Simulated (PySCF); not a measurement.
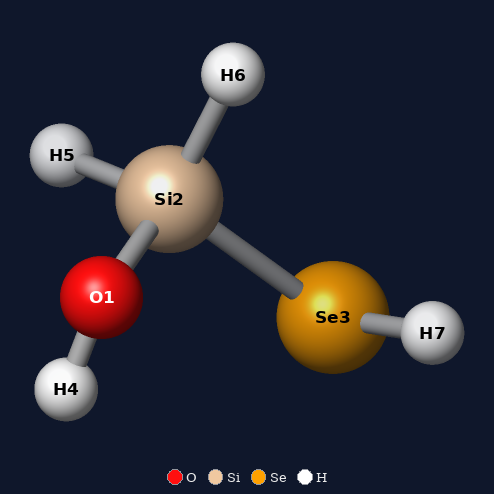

The computed structure is the end point of a PBE0-D3(BJ)/def2-SVP optimisation. No frequency run is at hand to confirm it as a minimum. Properties computed with B3LYP/pcJ-1 (pcSseg-1 on Se) indirect spin-spin coupling, non-relativistic, gas phase (PySCF 2.14.0). Isotopes: 1H, 17O, 29Si.

Give the spin–spin coupling constants of these pairs, with the number of bonds between them: Si2/H5, Si2/H6, Si2/H7, H4/H5, H5/H7, H6/H7.

| pair | bonds apart | J (Hz) |
| --- | --- | --- |
| Si2, H5 | 1 | −250.1 |
| Si2, H6 | 1 | −290.0 |
| Si2, H7 | 2 | 6.2 |
| H4, H5 | 3 | −1.5 |
| H5, H7 | 3 | 9.4 |
| H6, H7 | 3 | 4.9 |

Cost: the PySCF run behind this (7 atoms in its input) took 22 s on one thread (processor not recorded).
